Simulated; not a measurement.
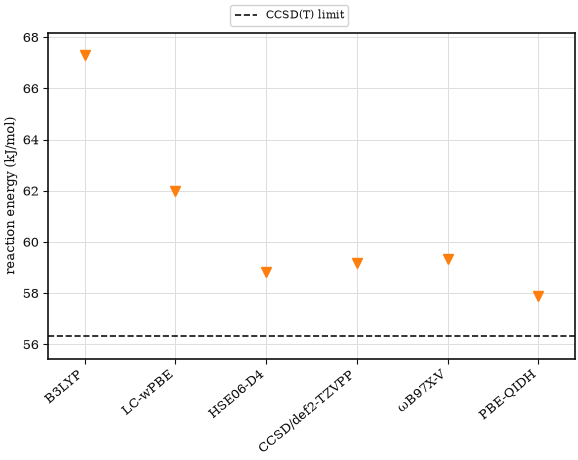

Electronic reaction energy of CH₆BFOSi (CB(F)O[SiH3]) + CH₆BN (BNC) → C₂H₈B₂FN (BN(C)B(C)F) + SiH₄O (O[SiH3]) (SMILES in brackets) at several levels (functionals in def2-TZVPP unless a basis is named), isolated molecules at PBE0-D4 triple-zeta geometries, minima by their frequencies, no zero-point or thermal terms. The line is frozen-core CCSD(T) at the basis limit (MP2 extrapolated from triple and quadruple zeta, plus CCSD(T) less MP2 in a smaller set). PBE-QIDH holds a correlation term that converges slowly with the basis, so part of the distance to the limit is basis error. No dispersion term is added to B3LYP, LC-wPBE and PBE-QIDH. The distance of CCSD/def2-TZVPP to the limit includes basis error.

Q: What do zero-point energy and temperature add?

A: Zero-point change −2.6 kJ/mol; at 298.15 K and 1 bar the CCSD(T) limit plus thermal terms gives an enthalpy of reaction of 53.6 and a free energy of 57.3 kJ/mol (harmonic PBE0-D4 modes, ideal gas).

Q: Give the values.

A:
| level | kJ/mol | less CCSD(T) limit |
| --- | --- | --- |
| B3LYP | 67.3 | 11.0 |
| LC-wPBE | 62.0 | 5.7 |
| HSE06-D4 | 58.8 | 2.5 |
| CCSD/def2-TZVPP | 59.2 | 2.8 |
| ωB97X-V | 59.3 | 3.0 |
| PBE-QIDH | 57.9 | 1.6 |
| CCSD(T) limit | 56.3 | 0.0 |

Known limits of this run: one conformer of each flexible molecule.
